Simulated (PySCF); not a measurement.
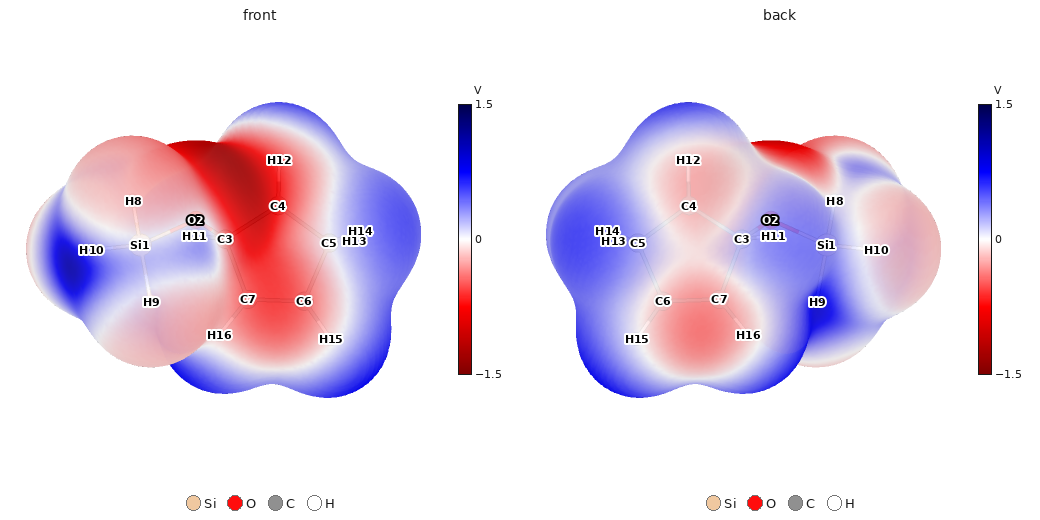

C₅H₉OSi (doublet). The molecular electrostatic potential painted on the density surface at 0.001 e/bohr³, seen from the front and from behind; the colour scale runs from red (negative) to blue (positive).

Geometry: GFN2-xTB.

Computed with PySCF 2.14.0, density-fitted response routines, UKS B3LYP, pcH-1 on C H O Si, non-relativistic, mean-field spin-orbit, GIAO.

```json
{"atom": "Si", "x (Å)": "2.5687", "y (Å)": "0.8105", "z (Å)": "-0.4022"}
{"atom": "O", "x (Å)": "1.0870", "y (Å)": "0.9153", "z (Å)": "0.2302"}
{"atom": "C", "x (Å)": "0.1831", "y (Å)": "-0.0954", "z (Å)": "0.6426"}
{"atom": "C", "x (Å)": "-1.1261", "y (Å)": "0.4788", "z (Å)": "1.0343"}
{"atom": "C", "x (Å)": "-2.2164", "y (Å)": "-0.0567", "z (Å)": "0.1888"}
{"atom": "C", "x (Å)": "-1.4967", "y (Å)": "-1.0181", "z (Å)": "-0.7093"}
{"atom": "C", "x (Å)": "-0.1975", "y (Å)": "-1.0485", "z (Å)": "-0.4591"}
{"atom": "H", "x (Å)": "2.9072", "y (Å)": "2.2235", "z (Å)": "-0.4483"}
{"atom": "H", "x (Å)": "2.5690", "y (Å)": "0.1798", "z (Å)": "-1.7268"}
{"atom": "H", "x (Å)": "3.4646", "y (Å)": "0.0279", "z (Å)": "0.4591"}
{"atom": "H", "x (Å)": "0.6748", "y (Å)": "-0.6325", "z (Å)": "1.4758"}
{"atom": "H", "x (Å)": "-1.2310", "y (Å)": "1.2911", "z (Å)": "1.7249"}
{"atom": "H", "x (Å)": "-2.9942", "y (Å)": "-0.5586", "z (Å)": "0.7792"}
{"atom": "H", "x (Å)": "-2.7319", "y (Å)": "0.7247", "z (Å)": "-0.3853"}
{"atom": "H", "x (Å)": "-2.0167", "y (Å)": "-1.5956", "z (Å)": "-1.4538"}
{"atom": "H", "x (Å)": "0.5485", "y (Å)": "-1.6372", "z (Å)": "-0.9615"}
```

**Which sites attract a positive test charge, and which a negative one?**

A positive charge is drawn to the negative regions and a negative charge to the positive ones. The most negative region (about −1.2 V) lies over O2, the most positive (about +0.9 V) over Si1. O2 is a likely acceptor of a hydrogen bond.

Time and hardware: the PySCF run behind this (16 atoms in its input) took 75 s of wall time on one thread of Arm Neoverse V1, with a peak memory of 1 GiB. The host was shared with other jobs.
